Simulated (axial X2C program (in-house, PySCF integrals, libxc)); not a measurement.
Relativistic diatomic calculation, with input and output: SgLi

SgLi, single determinant with Ω = 5/2. Computed at this level: PBE0, two-component X2C with atomic mean-field Coulomb and Gaunt terms, Sg dyall-cv3z, Li dyall-cv3z (cores contracted) (axial X2C program (in-house, PySCF integrals, libxc)).

### Key numbers

| quantity | value |
| --- | --- |
| outcome | converged |
| bond length rₑ | 2.549 Å |
| ωₑ | 389.8 cm⁻¹ |
| energy at the minimum | −40674.31345 hartree |
| depth below the fragments | 0.86 eV |
| hardware | 1 thread of Arm Neoverse V1, 24 GiB of memory available, shared host |
| wall time | 23 s |
| peak memory | 0.59 GiB |

### Remarks

To bear in mind: 5 of the 10 points asked for were kept.

### Input file
```
{"zs": [106, 3], "q": 0, "bas": ["dyall-cv3z", "dyall-cv3z"], "levels": ["PBE0", "HF", "B3LYP"], "cc": true, "r0": 2.76, "thr": -1.0, "nmax": 90, "npts": 10, "nst": 2, "ntry": 6}
```

The line is the task of a batch: nuclear charges, charge, bases, the levels to run, a first guess of the distance and further settings. This report covers PBE0 with spin-orbit coupling. The log is that of the reference distance 2.555 Å, started from orbitals converged before.

Launched within a batch (the task file carries these settings):
```bash
python <driver script> task.json out
```

### Output
```
two-component X2C + atomic mean field  PBE0
basis functions 263  fitting functions 1127  grid points 5083
iter        total energy     max residual
   1     -40674.313450442     6.86e-06
   2     -40674.313450445     5.72e-06
converged
one-electron -54952.47832602  Coulomb 14908.30144466  exact exchange -158.07665110  xc functional -486.95124046  nuclear repulsion 65.86236911  atomic mean-field constant -50.97104663
```

### The points of the curve

```csv
R (Å),E (hartree),"dipole (D; origin at the first atom, positive when the second is positive)",highest filled (eV),lowest empty (eV)
2.402,−40674.311646,4.30,−3.39,−1.65
2.478,−40674.313060,4.52,−3.35,−1.68
2.555,−40674.313450,4.74,−3.32,−1.71
2.644,−40674.312868,5.00,−3.29,−1.75
2.734,−40674.311470,5.23,−3.27,−1.80
```

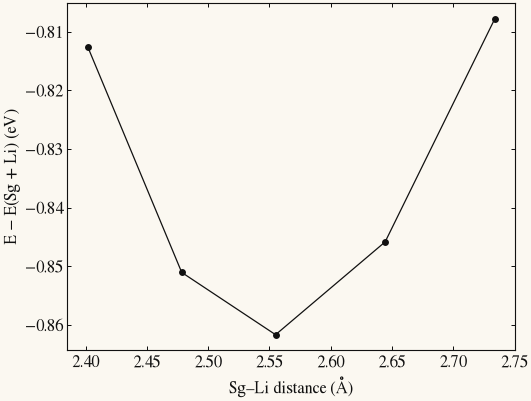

*Energy at 5 bond lengths, for one set of occupations held fixed; the line joins the points.*

A polynomial of degree 3 through 5 points gives rₑ = 2.549 Å, ωₑ = 389.8 cm⁻¹ and Bₑ = 0.3793 cm⁻¹. The minimum lies 0.86 eV below Sg + Li, each computed as one determinant at the same level.

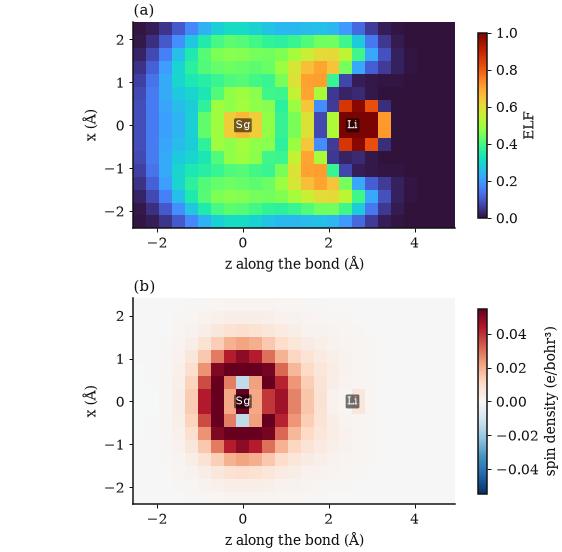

*(a) electron localisation function; (b) spin density, in a plane that holds the axis, at 2.56 Å, on points 0.3 Å apart (one half computed, the other mirrored); the structure near the nuclei is finer than these points.*

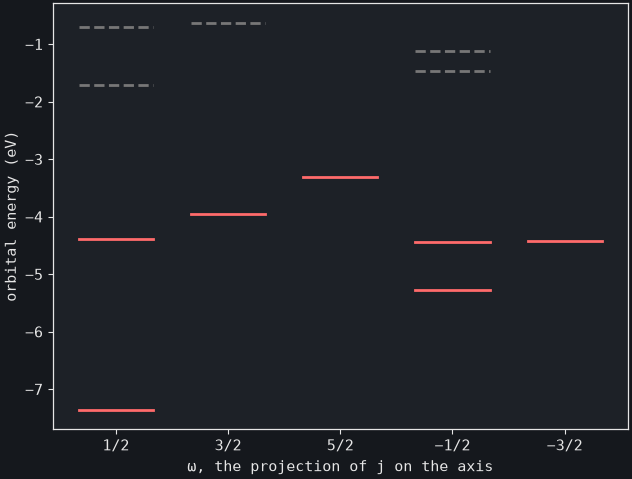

*Orbital energies near the frontier at 2.56 Å, filled (solid) and empty (dashed).*

The highest filled spinor (5/2; 99 % Sg d) lies at −3.32 eV, the lowest empty one (1/2; 41 % Li s, 32 % Sg p) at −1.71 eV.
